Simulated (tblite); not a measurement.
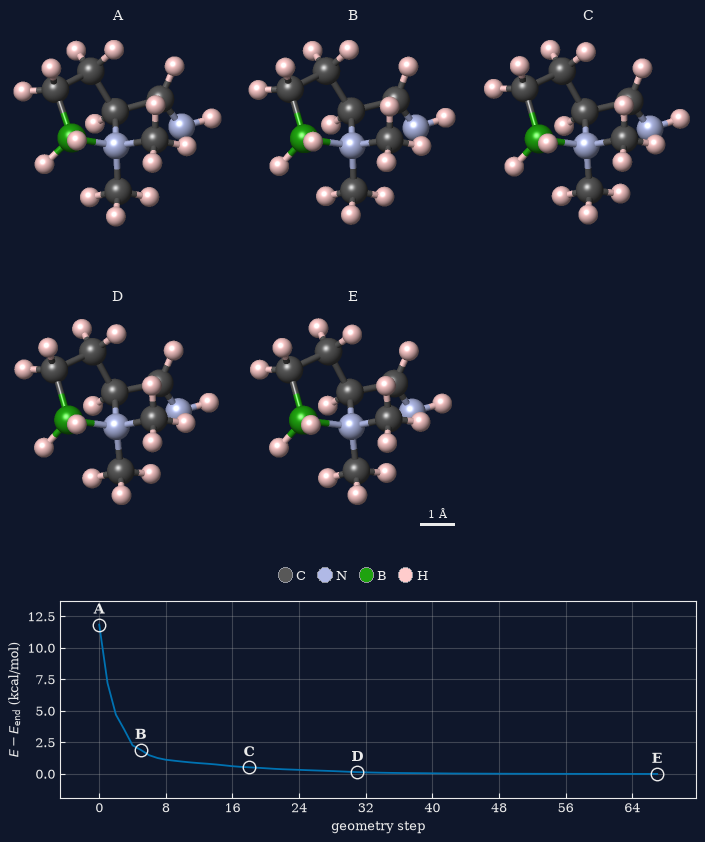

Frames of a relaxation of C6H15BN2, marked on the history of the run. Style: ball-and-stick. Shown at a tilt.

Theory: GFN2-xTB geometry optimisation, gas phase in tblite 0.8.0. 

### What happens along the run?

An H atom moves most after the best rigid fit: 0.27 Å. By element the largest moves are H 0.27 Å, N 0.19 Å, C 0.12 Å, B 0.12 Å. Some distances before and after: B–N 1.562 → 1.671 Å, B–C 1.591 → 1.638 Å, C–N 1.503 → 1.462 Å, C–H 1.124 → 1.086 Å. Bond angles that change, for instance: C–B–H 109.4° → 114.8°, C–C–H 120.4° → 114.9°, N–B–C 106.8° → 101.7°. Over 67 geometry steps the energy falls by 11.9 kcal/mol. From step 0 to 5: the B atom moves most (0.10 Å), energy −9.94 kcal/mol. From step 5 to 18: H atoms move most (0.10 Å), energy −1.38 kcal/mol. From step 18 to 31: an H atom moves most (0.11 Å), energy −0.38 kcal/mol. From step 31 to 67: an H atom moves most (0.10 Å), energy −0.15 kcal/mol.

```
step  E − E(0), kcal/mol
   0                0.00
   1               -4.65
   2               -7.14
   3               -8.32
   4               -9.58
   5               -9.94
   6              -10.36
   7              -10.59
   8              -10.72
   9              -10.80
  10              -10.87
  13              -11.04
  16              -11.24
  19              -11.36
  22              -11.48
  25              -11.55
  28              -11.62
  31              -11.71
  34              -11.75
  37              -11.78
  40              -11.80
  43              -11.82
  46              -11.83
  49              -11.83
  52              -11.84
  55              -11.84
  58              -11.85
  61              -11.85
  64              -11.85
  67              -11.85
```

The GFN2-xTB geometry optimisation behind this (24 atoms in its input) took 0.55 s (wall time) on one thread of Arm Neoverse V1, with a peak memory of 0.18 GiB. The host was shared with other jobs, which can slow a run.
